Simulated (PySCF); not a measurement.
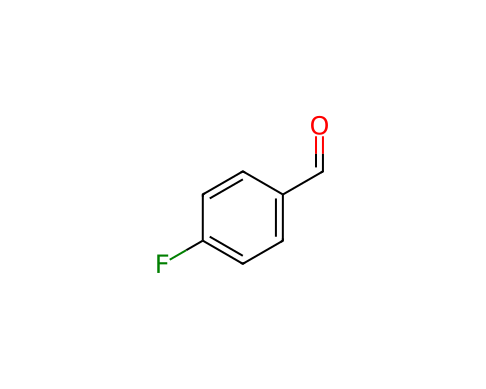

The drawing above gives the connectivity. Computed geometry: PBE0-D3(BJ)/def2-TZVP optimisation. No frequency run is at hand to confirm it as a minimum.

What does the molecule look like in three dimensions?

The molecule is C₇H₅FO. SMILES: `O=Cc1ccc(F)cc1`. Independent rings (smallest set): 1 of 6 members, 1 of them aromatic. Among its groups: aldehyde, C–F bond. The point group is Cs. All atoms lie on one plane. Coordination: 7 C trigonal planar.

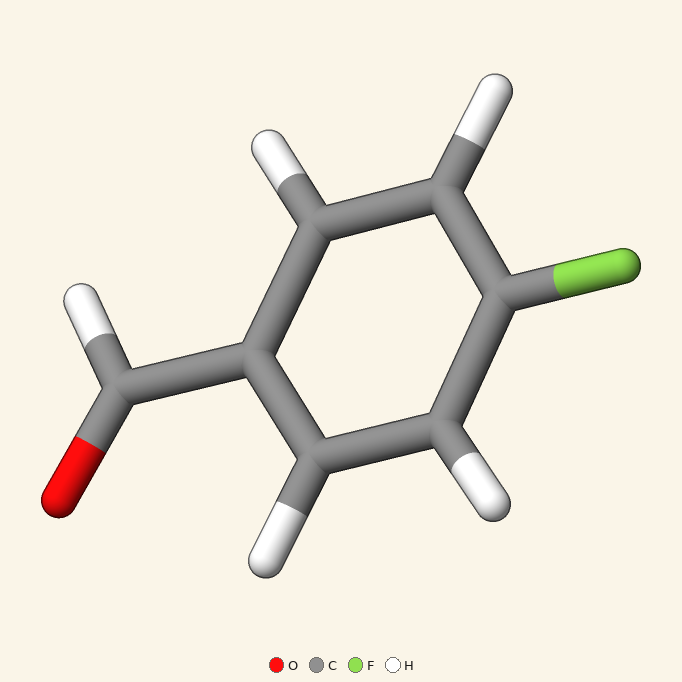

Timing: the PBE0-D3(BJ)/def2-TZVP geometry optimisation behind this took 4.6 min of wall time on 2 threads of Intel Xeon Platinum 8375C. Shared host.
